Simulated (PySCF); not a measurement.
Geometry relaxation, with input and output: C$_{2}$H$_{2}$F$_{2}$

C$_{2}$H$_{2}$F$_{2}$, computed with B3LYP/6-31G*, RKS (PySCF 2.14.0).

The geometry comes from this level: GFN2-xTB symmetrised. Figures and captions count atoms from 1; the log counts them from 0 in places.

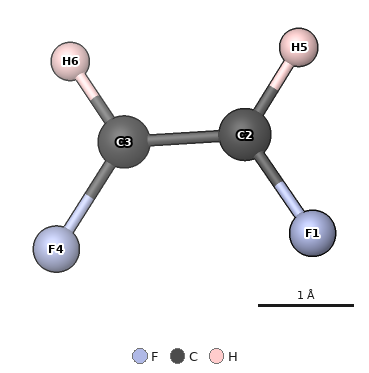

The structure as given in the input (ball-and-stick view, seen at a tilt; atoms are numbered from 1 in the order of the input).

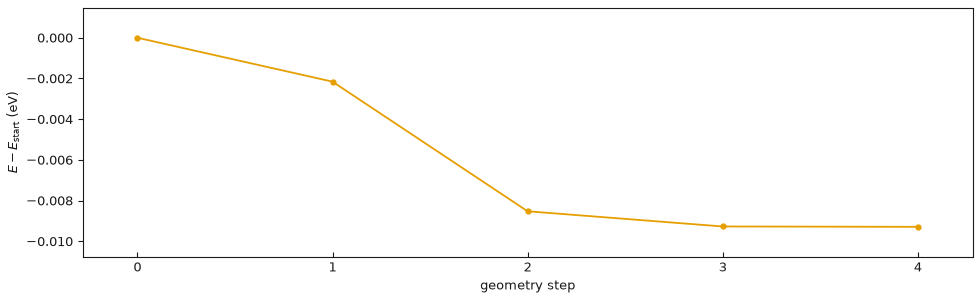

Progress of the relaxation, step by step (steps are counted from 0).

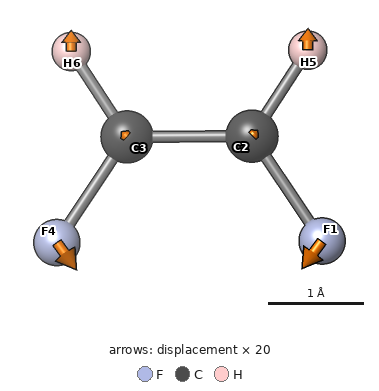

The starting structure with the displacements as orange arrows, magnified 20 times (ball-and-stick view, seen on its broad side). The two geometries are laid on each other by the best rigid fit. The largest moves after the best rigid fit, 0.019 Å, are those of F1 and F4. Largest moves by element: F 0.019 Å, H 0.012 Å, C 0.005 Å. Distances before and after: C3–F4 1.335 → 1.342 Å, C2–C3 1.321 → 1.328 Å, C2–H5 1.079 → 1.084 Å. After 4 geometry steps the energy has fallen by 0.009 eV. The largest force component goes from 0.3 to 0.0049 eV/Å. (Atoms are counted from 1 in the order of the input.)

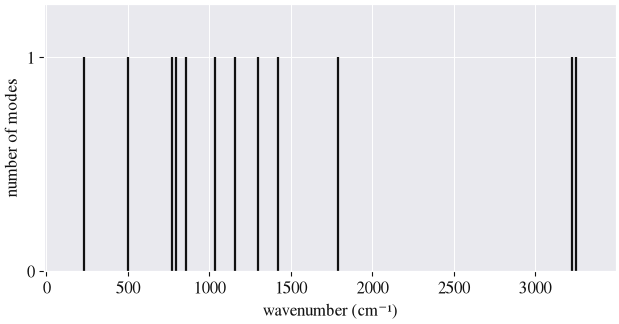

Harmonic vibrational wavenumbers from the force constants; neighbouring modes closer than 14 cm⁻¹ are counted in one stick. 12 modes from 228 to 3254 cm⁻¹, none imaginary.

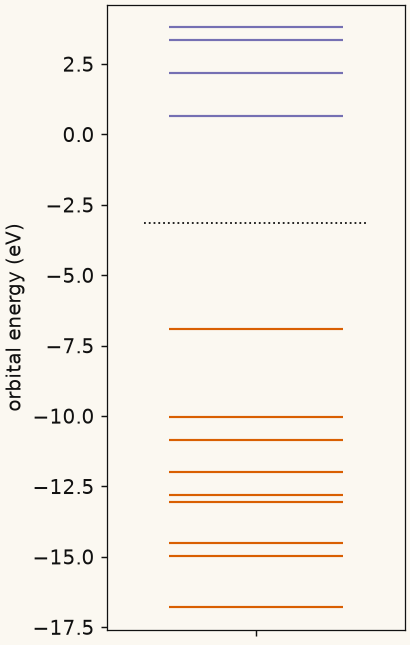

Orbital energies near the frontier; the dotted line parts filled from empty levels, and levels within 0.02 eV of each other stand side by side. Highest filled −6.91 eV, lowest empty 0.65 eV, 7.56 eV apart.

The input that produced these results follows, with the program's output.

The input (calc.py)
```python
from pyscf import gto, dft, symm
from pyscf.hessian import thermo
from pyscf.geomopt.geometric_solver import kernel as optimise

mol = gto.M(
    atom='''
F        0.507722      -0.413295      -1.328882
C        0.720691       0.450587      -0.333638
C       -0.012155       0.499387       0.764332
F       -1.047130      -0.309920       1.000995
H        1.555236       1.109731      -0.514511
H        0.168952       1.201984       1.562586
''',
    verbose=3,
    spin=0,
    max_memory=1860,
    basis='6-31g*',
)

mf = dft.RKS(mol)
mf.xc = 'b3lyp'
mf.grids.level = 4
mf.conv_tol = 1e-10
converged, mol_eq = optimise(mf, maxsteps=80)
print('converged:', converged)
print(mol_eq.tostring())

mf.reset(mol_eq)
mol = mol_eq
mf.kernel()
e_tot = mf.e_tot
print('Final energy', e_tot)
hess = mf.Hessian().kernel()
modes = thermo.harmonic_analysis(mol, hess)
thermo.dump_normal_mode(mol, modes)
symm.geom.TOLERANCE = 1e-3  # for the symmetry number
th = thermo.thermo(mf, modes['freq_au'], 298.15, 101325)
thermo.dump_thermo(mol, th)
```

Launch command:
```bash
OMP_NUM_THREADS=1 python calc.py
```

The program's output
```
#|     Arguments passed to driver run_optimizer():      |#
customengine              <pyscf.geomopt.geometric_solver.PySCFEngine object>
maxiter                   80
----------------------------------------------------------
Custom engine selected.
Bonds will be generated from interatomic distances less than 1.20 times sum of covalent radii
18 internal coordinates being used (instead of 18 Cartesians)
Internal coordinate system (atoms numbered from 1):
Distance 1-2
Distance 2-3
Distance 2-5
Distance 3-4
Distance 3-6
Angle 1-2-5
Angle 3-2-5
Angle 2-3-6
Angle 4-3-6
Out-of-Plane 2-1-3-5
Out-of-Plane 3-2-4-6
Dihedral 1-2-3-4
Dihedral 1-2-3-6
Dihedral 5-2-3-4
Dihedral 5-2-3-6
Translation-X 1-6
Translation-Y 1-6
Translation-Z 1-6
Rotation-A 1-6
Rotation-B 1-6
Rotation-C 1-6
<class 'geometric.internal.Distance'> : 5
<class 'geometric.internal.Angle'> : 4
<class 'geometric.internal.OutOfPlane'> : 2
<class 'geometric.internal.Dihedral'> : 4
<class 'geometric.internal.TranslationX'> : 1
<class 'geometric.internal.TranslationY'> : 1
<class 'geometric.internal.TranslationZ'> : 1
<class 'geometric.internal.RotationA'> : 1
<class 'geometric.internal.RotationB'> : 1
<class 'geometric.internal.RotationC'> : 1
> ===== Optimization Info: ====
> Job type: Energy minimization
> Maximum number of optimization cycles: 80
> Initial / maximum trust radius (Angstrom): 0.100 / 0.300
> Convergence Criteria:
> Will converge when all 5 criteria are reached:
>  |Delta-E| < 1.00e-06
>  RMS-Grad  < 3.00e-04
>  Max-Grad  < 4.50e-04
>  RMS-Disp  < 1.20e-03
>  Max-Disp  < 1.80e-03
> === End Optimization Info ===

Geometry optimization cycle 1
Cartesian coordinates (Angstrom)
 Atom        New coordinates             dX        dY        dZ
   F   0.507722  -0.413295  -1.328882    0.000000  0.000000  0.000000
   C   0.720691   0.450587  -0.333638    0.000000  0.000000  0.000000
   C  -0.012155   0.499387   0.764332    0.000000  0.000000  0.000000
   F  -1.047130  -0.309920   1.000995    0.000000  0.000000  0.000000
   H   1.555236   1.109731  -0.514511    0.000000  0.000000  0.000000
   H   0.168952   1.201984   1.562586    0.000000  0.000000  0.000000

WARN: Mole.unit (angstrom) is changed to Bohr

converged SCF energy = -277.036854613205
--------------- RKS_Scanner gradients ---------------
         x                y                z
0 F     0.0032480675     0.0058450547     0.0042092728
1 C    -0.0048261863    -0.0018757989     0.0039720205
2 C     0.0017154789    -0.0022948295    -0.0058634621
3 F     0.0053561484     0.0056838549     0.0010350483
4 H    -0.0027689212    -0.0036875441    -0.0016463162
5 H    -0.0027338230    -0.0036901193    -0.0016984857
----------------------------------------------
cycle 1: E = -277.036854613  dE = -277.037  norm(grad) = 0.0160507
Step    0 : Gradient = 6.553e-03/7.901e-03 (rms/max) Energy = -277.0368546132
Hessian Eigenvalues: 2.30000e-02 2.78418e-02 2.78418e-02 ... 5.83457e-01 5.83459e-01 6.16884e-01

Geometry optimization cycle 2
Cartesian coordinates (Angstrom)
 Atom        New coordinates             dX        dY        dZ
   F   0.464311  -0.432254  -1.296925   -0.043411 -0.018959  0.031957
   C   0.730373   0.461077  -0.331841    0.009682  0.010490  0.001797
   C  -0.006040   0.510155   0.771836    0.006115  0.010768  0.007504
   F  -1.034945  -0.332344   0.949941    0.012185 -0.022424 -0.051054
   H   1.570992   1.119853  -0.521746    0.015756  0.010122 -0.007235
   H   0.169212   1.213217   1.579104    0.000260  0.011233  0.016518
converged SCF energy = -277.036933879334
--------------- RKS_Scanner gradients ---------------
         x                y                z
0 F    -0.0024292014    -0.0004442077     0.0027476921
1 C     0.0012038822    -0.0004015088    -0.0022825930
2 C    -0.0016544025    -0.0002003610     0.0020231888
3 F     0.0015899118    -0.0007052260    -0.0032902639
4 H     0.0003125069     0.0009010978     0.0009064027
5 H     0.0009890643     0.0008531477    -0.0001077970
----------------------------------------------
cycle 2: E = -277.036933879  dE = -7.92661e-05  norm(grad) = 0.00668127
Step    1 : Displace = 3.592e-02/5.721e-02 (rms/max) Trust = 1.000e-01 (=) Grad = 2.728e-03/3.722e-03 (rms/max) E (change) = -277.0369338793 (-7.927e-05) Quality = 0.163
Hessian Eigenvalues: 2.30000e-02 2.78417e-02 2.78418e-02 ... 4.97283e-01 5.83459e-01 6.06773e-01

Geometry optimization cycle 3
Cartesian coordinates (Angstrom)
 Atom        New coordinates             dX        dY        dZ
   F   0.484052  -0.427265  -1.317127    0.019741  0.004990 -0.020202
   C   0.726735   0.455686  -0.334850   -0.003638 -0.005391 -0.003009
   C  -0.010432   0.504800   0.769954   -0.004392 -0.005356 -0.001881
   F  -1.045787  -0.325292   0.975672   -0.010842  0.007052  0.025731
   H   1.565685   1.119531  -0.514824   -0.005307 -0.000322  0.006922
   H   0.173579   1.212251   1.571555    0.004368 -0.000966 -0.007549
converged SCF energy = -277.037167870926
--------------- RKS_Scanner gradients ---------------
         x                y                z
0 F    -0.0008810362    -0.0006361932     0.0002947732
1 C     0.0012213904     0.0000664268    -0.0016062270
2 C    -0.0010086141     0.0002075438     0.0017291971
3 F    -0.0001040513    -0.0006906730    -0.0008914395
4 H     0.0003850530     0.0005239133     0.0002409004
5 H     0.0003868653     0.0005184263     0.0002333769
----------------------------------------------
cycle 3: E = -277.037167871  dE = -0.000233992  norm(grad) = 0.00341039
Step    2 : Displace = 1.783e-02/2.877e-02 (rms/max) Trust = 1.796e-02 (-) Grad = 1.392e-03/2.019e-03 (rms/max) E (change) = -277.0371678709 (-2.340e-04) Quality = 0.904
Hessian Eigenvalues: 2.30000e-02 2.78417e-02 2.78418e-02 ... 5.43558e-01 5.83460e-01 6.34799e-01

Geometry optimization cycle 4
Cartesian coordinates (Angstrom)
 Atom        New coordinates             dX        dY        dZ
   F   0.492540  -0.423777  -1.324266    0.008488  0.003487 -0.007139
   C   0.724362   0.453376  -0.335214   -0.002373 -0.002310 -0.000365
   C  -0.011578   0.502621   0.768123   -0.001146 -0.002179 -0.001831
   F  -1.048691  -0.320844   0.986307   -0.002904  0.004448  0.010634
   H   1.561922   1.118297  -0.511477   -0.003763 -0.001234  0.003347
   H   0.175582   1.210992   1.566795    0.002002 -0.001259 -0.004761
converged SCF energy = -277.03719528931
--------------- RKS_Scanner gradients ---------------
         x                y                z
0 F     0.0000770531     0.0001725445     0.0001593483
1 C    -0.0002546749     0.0000071120     0.0003757945
2 C     0.0002562150     0.0000244777    -0.0003273634
3 F     0.0002045529     0.0001593653    -0.0000381108
4 H    -0.0001688949    -0.0001883992    -0.0000439110
5 H    -0.0001193400    -0.0001907180    -0.0001226890
----------------------------------------------
cycle 4: E = -277.037195289  dE = -2.74184e-05  norm(grad) = 0.000800595
Step    3 : Displace = 7.656e-03/1.175e-02 (rms/max) Trust = 2.540e-02 (+) Grad = 3.268e-04/4.540e-04 (rms/max) E (change) = -277.0371952893 (-2.742e-05) Quality = 0.930
Hessian Eigenvalues: 2.30002e-02 2.78418e-02 2.78418e-02 ... 5.37131e-01 5.83468e-01 6.39422e-01

Geometry optimization cycle 5
Cartesian coordinates (Angstrom)
 Atom        New coordinates             dX        dY        dZ
   F   0.492567  -0.423927  -1.324930    0.000026 -0.000150 -0.000664
   C   0.724476   0.453375  -0.335640    0.000115 -0.000001 -0.000426
   C  -0.011799   0.502477   0.768110   -0.000221 -0.000144 -0.000013
   F  -1.049353  -0.320686   0.987218   -0.000662  0.000158  0.000911
   H   1.562193   1.118918  -0.511168    0.000271  0.000621  0.000309
   H   0.176373   1.211494   1.566483    0.000791  0.000502 -0.000312
converged SCF energy = -277.037195926671
--------------- RKS_Scanner gradients ---------------
         x                y                z
0 F    -0.0000305565    -0.0000507183    -0.0000203905
1 C     0.0000880397     0.0000906483     0.0000153526
2 C     0.0000085602    -0.0000434989    -0.0000732176
3 F    -0.0000944811    -0.0000452457     0.0000685184
4 H     0.0000315880     0.0000226132    -0.0000105687
5 H    -0.0000084790     0.0000104602     0.0000236321
----------------------------------------------
cycle 5: E = -277.037195927  dE = -6.37361e-07  norm(grad) = 0.000213263
Step    4 : Displace = 7.234e-04/1.077e-03 (rms/max) Trust = 3.592e-02 (+) Grad = 8.706e-05/1.273e-04 (rms/max) E (change) = -277.0371959267 (-6.374e-07) Quality = 0.795
Hessian Eigenvalues: 2.30002e-02 2.78418e-02 2.78418e-02 ... 5.37131e-01 5.83468e-01 6.39422e-01
Converged! =D

converged: True
F           0.49256660       -0.42392723       -1.32492961
C           0.72447634        0.45337470       -0.33564023
C          -0.01179925        0.50247709        0.76811009
F          -1.04935311       -0.32068553        0.98721751
H           1.56219304        1.11891824       -0.51116808
H           0.17637266        1.21149397        1.56648297
converged SCF energy = -277.037195926688
Final energy -277.03719592668824
Mode                                 0                   1                   2
Irrep
Freq [cm^-1]                      228.3952            503.4611            771.4059
Reduced mass [au]                  14.4588              4.2950              8.0053
Force const [Dyne/A]                0.4444              0.6414              2.8067
Char temp [K]                     328.6098            724.3684           1109.8813
Normal mode                   x     y     z       x     y     z       x     y     z
       0   F                 0.10  0.02 -0.11    0.04 -0.04  0.03    0.03 -0.03 -0.08
       1   C                -0.03 -0.04 -0.02   -0.10  0.11 -0.07   -0.13 -0.08  0.06
       2   C                -0.03 -0.04 -0.02    0.10 -0.11  0.07   -0.01  0.09  0.14
       3   F                -0.06  0.03  0.14   -0.04  0.04 -0.03    0.07  0.02 -0.06
       4   H                -0.05  0.00  0.07   -0.18  0.19 -0.13   -0.13 -0.08  0.07
       5   H                 0.05 -0.00 -0.07    0.18 -0.19  0.13   -0.01  0.09  0.14
Mode                                 3                   4                   5
Irrep
Freq [cm^-1]                      796.3482            858.4417           1037.7380
Reduced mass [au]                   1.2875              1.2424              4.3794
Force const [Dyne/A]                0.4811              0.5394              2.7787
Char temp [K]                    1145.7678           1235.1065           1493.0739
Normal mode                   x     y     z       x     y     z       x     y     z
       0   F                 0.02 -0.02  0.01    0.00 -0.00  0.00    0.01  0.06  0.08
       1   C                -0.06  0.06 -0.04    0.06 -0.06  0.04   -0.10 -0.09  0.00
       2   C                -0.06  0.06 -0.04   -0.06  0.06 -0.04   -0.04 -0.10 -0.09
       3   F                 0.02 -0.02  0.01   -0.00  0.00 -0.00    0.08  0.06 -0.02
       4   H                 0.38 -0.41  0.27   -0.38  0.41 -0.27   -0.15  0.02  0.25
       5   H                 0.38 -0.40  0.27    0.39 -0.41  0.28    0.17  0.00 -0.24
Mode                                 6                   7                   8
Irrep
Freq [cm^-1]                     1157.0158           1297.6972           1421.8483
Reduced mass [au]                   3.1230              1.2289              1.4913
Force const [Dyne/A]                2.4632              1.2193              1.7764
Char temp [K]                    1664.6881           1867.0974           2045.7232
Normal mode                   x     y     z       x     y     z       x     y     z
       0   F                 0.03  0.07  0.06   -0.02 -0.04 -0.03    0.00 -0.01 -0.02
       1   C                -0.05 -0.10 -0.07    0.02  0.04  0.04    0.01  0.07  0.09
       2   C                 0.09  0.09  0.02    0.04  0.04 -0.00   -0.09 -0.07  0.03
       3   F                -0.07 -0.06 -0.00   -0.04 -0.04 -0.01    0.02  0.01 -0.01
       4   H                -0.01 -0.21 -0.30   -0.07  0.30  0.55    0.11 -0.23 -0.50
       5   H                 0.29  0.19 -0.12    0.49  0.26 -0.29    0.43  0.19 -0.31
Mode                                 9                  10                  11
Irrep
Freq [cm^-1]                     1790.1175           3229.8762           3253.7645
Reduced mass [au]                   6.9099              1.0864              1.1034
Force const [Dyne/A]               13.0462              6.6777              6.8829
Char temp [K]                    2575.5806           4647.0728           4681.4427
Normal mode                   x     y     z       x     y     z       x     y     z
       0   F                 0.00 -0.01 -0.02    0.00 -0.00 -0.00    0.00  0.00  0.00
       1   C                -0.08  0.04  0.17   -0.04 -0.03  0.01   -0.05 -0.03  0.02
       2   C                 0.13  0.02 -0.14    0.01  0.04  0.04   -0.00 -0.04 -0.05
       3   F                -0.02 -0.01  0.01    0.00  0.00 -0.00    0.00  0.00  0.00
       4   H                -0.06 -0.13 -0.11    0.52  0.41 -0.11    0.52  0.40 -0.12
       5   H                -0.13 -0.13 -0.00   -0.11 -0.44 -0.50    0.10  0.43  0.50
temperature 298.1500 [K]
pressure 101325.00 [Pa]
Rotational constants [GHz] 21.25744 5.79544 4.55390
Symmetry number 1
Zero-point energy (ZPE) 0.03724 [Eh]   97771.448 [J/mol]
                           tot       elec      trans        rot        vib
Entropy [J/mol/K]       274.380      0.000    160.621     99.848     13.911
Cv [J/mol/K]             49.216      0.000     12.472     12.472     24.272
Cp [J/mol/K]             57.530      0.000     20.786     12.472     24.272
Internal energy [J/mol]                      3718.434   3718.434 100502.041
Internal energy [Eh]   -276.99608  -277.03720
Enthalpy [J/mol]                             6197.391   3718.434 100502.041
Enthalpy [Eh]          -276.99514
Gibbs free energy [J/mol]                  -41691.732 -26051.218  96354.363
Gibbs free energy [Eh] -277.02630
```

Trajectory as extended XYZ (Å, eV, eV/Å), 5 frames, from step=0 to step=4
```
6
Properties=species:S:1:pos:R:3:forces:R:3 step=0 energy=-7538.55686
F     0.5077   -0.4133   -1.3289   -0.1670  -0.3006  -0.2165
C     0.7207    0.4506   -0.3336    0.2482   0.0965  -0.2042
C    -0.0122    0.4994    0.7643   -0.0882   0.1180   0.3015
F    -1.0471   -0.3099    1.0010   -0.2754  -0.2923  -0.0532
H     1.5552    1.1097   -0.5145    0.1424   0.1896   0.0847
H     0.1690    1.2020    1.5626    0.1406   0.1898   0.0873
6
Properties=species:S:1:pos:R:3:forces:R:3 step=1 energy=-7538.55901
F     0.4643   -0.4323   -1.2969    0.1249   0.0228  -0.1413
C     0.7304    0.4611   -0.3318   -0.0619   0.0206   0.1174
C    -0.0060    0.5102    0.7718    0.0851   0.0103  -0.1040
F    -1.0349   -0.3323    0.9499   -0.0818   0.0363   0.1692
H     1.5710    1.1199   -0.5217   -0.0161  -0.0463  -0.0466
H     0.1692    1.2132    1.5791   -0.0509  -0.0439   0.0055
6
Properties=species:S:1:pos:R:3:forces:R:3 step=2 energy=-7538.56538
F     0.4841   -0.4273   -1.3171    0.0453   0.0327  -0.0152
C     0.7267    0.4557   -0.3348   -0.0628  -0.0034   0.0826
C    -0.0104    0.5048    0.7700    0.0519  -0.0107  -0.0889
F    -1.0458   -0.3253    0.9757    0.0054   0.0355   0.0458
H     1.5657    1.1195   -0.5148   -0.0198  -0.0269  -0.0124
H     0.1736    1.2123    1.5716   -0.0199  -0.0267  -0.0120
6
Properties=species:S:1:pos:R:3:forces:R:3 step=3 energy=-7538.56613
F     0.4925   -0.4238   -1.3243   -0.0040  -0.0089  -0.0082
C     0.7244    0.4534   -0.3352    0.0131  -0.0004  -0.0193
C    -0.0116    0.5026    0.7681   -0.0132  -0.0013   0.0168
F    -1.0487   -0.3208    0.9863   -0.0105  -0.0082   0.0020
H     1.5619    1.1183   -0.5115    0.0087   0.0097   0.0023
H     0.1756    1.2110    1.5668    0.0061   0.0098   0.0063
6
Properties=species:S:1:pos:R:3:forces:R:3 step=4 energy=-7538.56614
F     0.4926   -0.4239   -1.3249    0.0016   0.0026   0.0010
C     0.7245    0.4534   -0.3356   -0.0045  -0.0047  -0.0008
C    -0.0118    0.5025    0.7681   -0.0004   0.0022   0.0038
F    -1.0494   -0.3207    0.9872    0.0049   0.0023  -0.0035
H     1.5622    1.1189   -0.5112   -0.0016  -0.0012   0.0005
H     0.1764    1.2115    1.5665    0.0004  -0.0005  -0.0012
```

Results in brief

```csv
quantity,value
outcome,converged
total energy,−277.037196 hartree
basis functions,60
HOMO,−6.91 eV
LUMO,0.65 eV
zero-point energy,0.037239 hartree
dipole moment,2.17 D
"wavenumbers, lowest and highest",228 and 3254 cm⁻¹
hardware,"1 thread of Arm Neoverse V2, 24 GiB of memory available, shared host"
wall time,1.8 min
peak memory,0.86 GiB
```

Also noted for this run: symmetry number missed.
